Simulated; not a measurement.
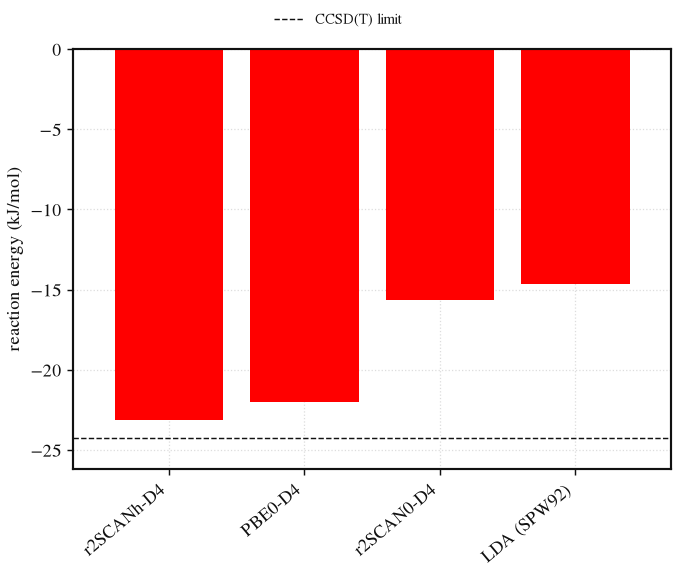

Electronic reaction energy of C₂H₈O₂Sn (C[O][SnH2][O]C) → C₂H₆O₂Sn (C[O][Sn][O]C) [singlet] + H₂ ([H][H]) (SMILES in brackets) at several levels (functionals in def2-TZVPP unless a basis is named), isolated molecules at PBE0-D4 triple-zeta geometries, minima by their frequencies, no zero-point or thermal terms. The line is frozen-core CCSD(T) at the basis limit (MP2 extrapolated from triple and quadruple zeta, plus CCSD(T) less MP2 in a smaller set). Core potentials past Kr. The limit lies 7.3 kJ/mol from CCSD(T)/def2-TZVPP, so the line itself is uncertain by a part of that.

Question: What range do the values span, the line included?

Answer: From −24.2 kJ/mol (CCSD(T) limit) to −14.6 kJ/mol (LDA (SPW92)).

Question: What do zero-point energy and temperature add?

Answer: Zero-point change −11.1 kJ/mol; at 298.15 K and 1 bar the CCSD(T) limit plus thermal terms gives an enthalpy of reaction of −28.7 and a free energy of −63.5 kJ/mol (harmonic PBE0-D4 modes, ideal gas).

Note: outer-core shells are correlated without core-valence functions, which makes the correlated values less sure; spin-orbit coupling is left out, and with Sn it can shift these values; one conformer of each flexible molecule.
